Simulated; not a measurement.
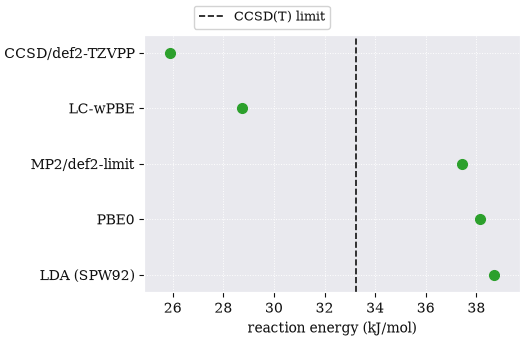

Electronic reaction energy of CH₆GeSe (C[Se][GeH3]) + BH₂OF (OBF) → BGeH₄OF (FB[O][GeH3]) + CH₄Se (C[SeH]) (SMILES in brackets) at several levels (functionals in def2-TZVPP unless a basis is named), isolated molecules at PBE0-D4 triple-zeta geometries, minima by their frequencies, no zero-point or thermal terms. The line is frozen-core CCSD(T) at the basis limit (MP2 extrapolated from triple and quadruple zeta, plus CCSD(T) less MP2 in a smaller set). The distance of CCSD/def2-TZVPP to the limit includes basis error. The limit lies 5.8 kJ/mol from CCSD(T)/def2-TZVPP, so the line itself is uncertain by a part of that.

Q: What range do the values span, the line included?

A: From 25.9 kJ/mol (CCSD/def2-TZVPP) to 38.7 kJ/mol (LDA (SPW92)).

Q: Which level comes closest to the line (CCSD(T) limit), and which misses most?

A: Closest MP2/def2-limit (37.4 kJ/mol), against 33.2 kJ/mol; farthest CCSD/def2-TZVPP (25.9 kJ/mol).

Known limits of this run: no scalar relativity up to krypton; outer-core shells are correlated without core-valence functions, which makes the correlated values less sure; one conformer of each flexible molecule.
